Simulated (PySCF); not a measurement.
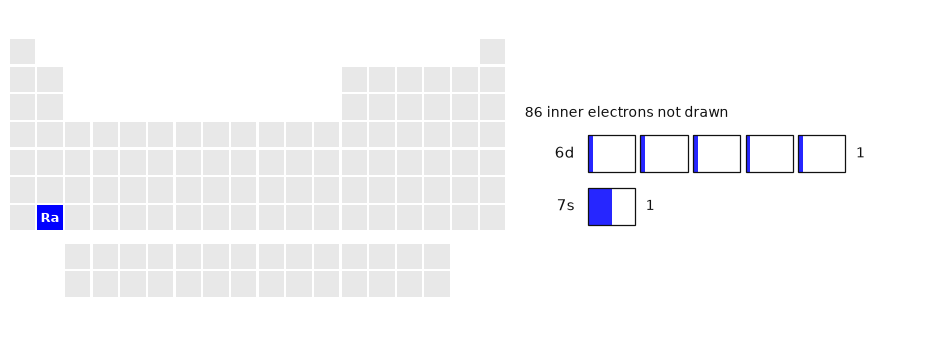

Fig. 1: Left, the place of radium in the periodic table; right, the outer shells of the nominal configuration: a box for each of the 2l + 1 orbitals, shaded by the share of the shell that is filled, with the electron count at the right.

Run report: Ra, atomic calculation

Ra, configuration 1s2 2s2 2p6 3s2 3p6 3d10 4s2 4p6 4d10 4f14 5s2 5p6 5d10 6s2 6p6 6d1 7s1, multiplicity 3. Computed at this level: unrestricted CCSD(T), aug-cc-pVTZ-X2C, spin-free X2C-1e, Gaussian nucleus (PySCF).

**Summary**

| quantity | value |
| --- | --- |
| outcome | converged |
| total energy | −24971.6794 hartree |
| CCSD correlation | −0.006051 hartree |
| CCSD energy | −24971.6794 hartree |
| T1 diagnostic | 0.001 |
| hardware | 1 CPU thread, shared host |
| CPU time | 3 s (integrals apart) |

**Remarks**

This is not the ground configuration of the species.

**Input file**
```python
from pyscf import gto, scf, dft, mp, cc
import basis_set_exchange as bse
mol = gto.M(atom="Ra 0 0 0", charge=0, spin=2, symmetry="D2h",
            basis=gto.basis.parse(bse.get_basis("aug-cc-pVTZ-X2C", elements=["Ra"], fmt="nwchem")),
            nucmod="G")
mf = scf.UHF(mol).sfx2c1e()
mf.irrep_nelec = {'Ag': (13, 12), 'B1g': (4, 3), 'B2g': (3, 3), 'B3g': (3, 3), 'Au': (1, 1), 'B1u': (7, 7), 'B2u': (7, 7), 'B3u': (7, 7)}
mf.kernel()
mycc = cc.CCSD(mf, frozen=43).run()
mycc.ccsd_t()
```

The script is an equivalent of what the driver set up; the driver started from orbitals of its own, so the log can be shorter than this script's would be, and it computed the properties (radii, ⟨L²⟩, response) afterwards. It held the occupations shell by shell, which the script's counts by irreducible representation don't always enforce.

**The program's output (extracts)**
```
CC2 = 0
CCSD nocc = (np.int64(2), np.int64(0)), nmo = (57, 57)
frozen orbitals [[0, 1, 2, 3, 4, 5, 6, 7, 8, 9, 10, 11, 12, 13, 14, 15, 16, 17, 18, 19, 20, 21, 22, 23, 24, 25, 26, 27, 28, 29, 30, 31, 32, 33, 34, 35, 36, 37, 38, 39, 40, 41, 42], [0, 1, 2, 3, 4, 5, 6, 7, 8, 9, 10, 11, 12, 13, 14, 15, 16, 17, 18, 19, 20, 21, 22, 23, 24, 25, 26, 27, 28, 29, 30, 31, 32, 33, 34, 35, 36, 37, 38, 39, 40, 41, 42]]
max_cycle = 100
direct = 0
conv_tol = 1e-08
conv_tol_normt = 1e-06
diis_space = 8
diis_start_cycle = 0
Init t2, MP2 energy = -0.00330317952278905
Init E_corr(UCCSD) = -0.00330317952400325
cycle = 1  E_corr(UCCSD) = -0.00478233559154714  dE = -0.00147915607  norm(t1,t2) = 0.0342069
cycle = 2  E_corr(UCCSD) = -0.00545572767748443  dE = -0.000673392086  norm(t1,t2) = 0.0163854
cycle = 3  E_corr(UCCSD) = -0.00605595290865299  dE = -0.000600225231  norm(t1,t2) = 0.00798554
cycle = 4  E_corr(UCCSD) = -0.00604806060160838  dE = 7.89230704e-06  norm(t1,t2) = 0.0007995
cycle = 5  E_corr(UCCSD) = -0.00605248567487174  dE = -4.42507326e-06  norm(t1,t2) = 0.000240126
cycle = 6  E_corr(UCCSD) = -0.00604919667331057  dE = 3.28900156e-06  norm(t1,t2) = 5.6646e-05
cycle = 7  E_corr(UCCSD) = -0.00605106286646607  dE = -1.86619316e-06  norm(t1,t2) = 2.19155e-05
cycle = 8  E_corr(UCCSD) = -0.00605047056155235  dE = 5.92304914e-07  norm(t1,t2) = 7.83026e-06
cycle = 9  E_corr(UCCSD) = -0.00605059927082684  dE = -1.28709274e-07  norm(t1,t2) = 2.65894e-06
cycle = 10  E_corr(UCCSD) = -0.00605059176998584  dE = 7.500841e-09  norm(t1,t2) = 3.71635e-07
UCCSD converged
E(UCCSD) = -24971.67940622508  E_corr = -0.006050591769985843
```

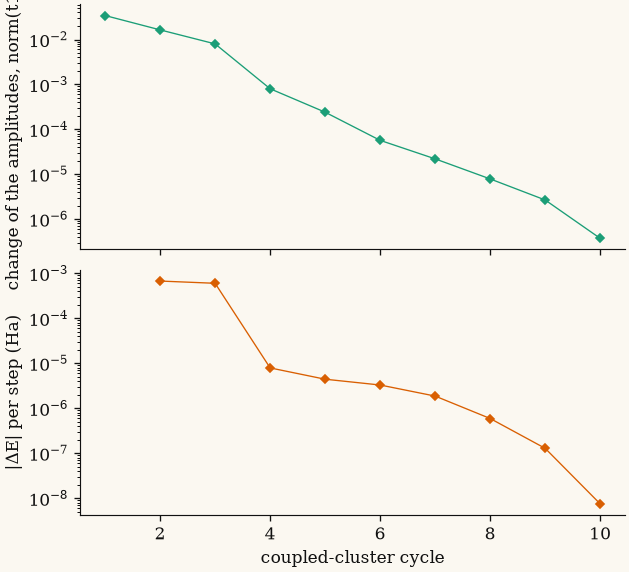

Fig. 2: Convergence: change of the amplitudes, norm(t1,t2) and change of the energy from step to step (the smallest changes aren't drawn) against the coupled-cluster cycle. The residual falls at every step. It goes from 0.034 to 3.7×10⁻⁷ in 10 steps.
